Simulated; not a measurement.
## Single-point calculation, with input and output: Mo

Mo (slab, 5 atoms in the cell), set up with DFT, PBE, all-electron datasets made for the crystal.

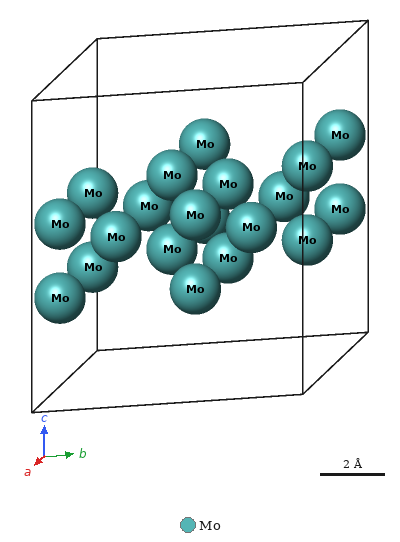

*The structure as given in the input (spheres-only view of the 2 × 2 repeat of the cell, with the vacuum cut short, seen slightly off an axis).*

**The input**
```yaml
crystal:
  lattice:
    - [4.4701026757, 0.0, 0.0]
    - [-2.2350513378, 3.8712224747, 0.0]
    - [0.0, 0.0, 19.6498]
  atoms:
    - { symbol: Mo, position: [0.8333333333, 0.1666666667, 0.4205312807] }
    - { symbol: Mo, position: [0.1666666667, 0.8333333333, 0.4571710418] }
    - { symbol: Mo, position: [0.5, 0.5, 0.4999999854] }
    - { symbol: Mo, position: [0.8333333333, 0.1666666667, 0.542828963] }
    - { symbol: Mo, position: [0.1666666667, 0.8333333333, 0.5794687291] }
kpoints:
  mp_grid: { grid: [10, 10, 1] }
scf:
  occupations: { method: fermi_dirac, width: 0.1 }
hamiltonian:
  xc: pbe
  pseudopotentials: { kind: all_electron, datasets: crystal }
output:
  forces: true
  stress: true
  eigenvalues: true
efield:
  axis: 3
  amplitude: 0
  dipole_correction: true
accuracy: low
```

Machine: 2 threads of Arm Neoverse V1, 24 GiB of memory available, shared host.

Launched with:
```bash
dft run input.yaml --threads 2 --pin off --max-ram 5120MiB --backend cpu --events-out ev --progress --plain --runs-dir out
```

**Output**
```
Error: hamiltonian.pseudopotentials.datasets: crystal, beside a feature not held to (accuracy, as the run sets its own cutoffs) — the datasets of this kind: all_electron run are made for its crystal, and no such run has been held to what stands beside, or a reason given rules it out; change each as told or leave it out, or set another kind (and leave the keys of all_electron out)
```

**Outcome**

- outcome: refused by the program

**What went wrong**

Settings chosen away from the usual ones: accuracy = "low". The program refused the input: “hamiltonian.pseudopotentials.datasets: crystal, beside a feature not held to (accuracy, as the run sets its own cutoffs) — the datasets of this kind: all_electron run are made for its crystal, and no such run has been held to what stands beside, or a reason given rules it out …” The input asks for low accuracy.

Run time: the run behind this (5 atoms in its input) lasted 0.03 s of wall time on 2 threads of Arm Neoverse V1. The machine was shared, so the time is rough. The program was a development build.
